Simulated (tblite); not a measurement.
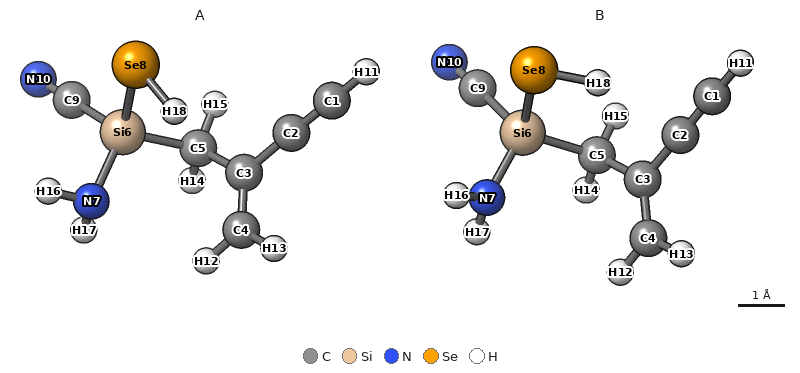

Two geometries of C6H8N2SeSi, drawn at one scale. One is the start of a relaxation, the other its converged end. The picture is a ball-and-stick view, seen at a tilt.

The calculation used tblite, GFN2-xTB geometry optimisation, gas phase. 

**Which one is relaxed?**

Structure B is the relaxed one. The atom that moves furthest after the best rigid fit is H18 (0.93 Å). Largest moves by element: H 0.93 Å, C 0.47 Å, N 0.45 Å, Se 0.19 Å, Si 0.04 Å. Some distances before and after: Se8–H18 1.528 → 1.434 Å, Si6–C9 1.807 → 1.881 Å, Si6–N7 1.787 → 1.716 Å, N7–H16 1.049 → 1.007 Å. Among the angles between lasting bonds that change: Si6–N7–H17 107.1° → 121.3°, Si6–N7–H16 107.7° → 120.2°, C5–Si6–Se8 109.7° → 115.0°. Among other motions, groups turn about Si6–Se8 by about 50°. Over 120 geometry steps the energy falls by 44.6 kJ/mol.

Cost: the GFN2-xTB geometry optimisation behind this (18 atoms in its input) took 0.97 s on one thread of Arm Neoverse V2, with a peak memory of 0.24 GiB. The host was shared with other jobs.
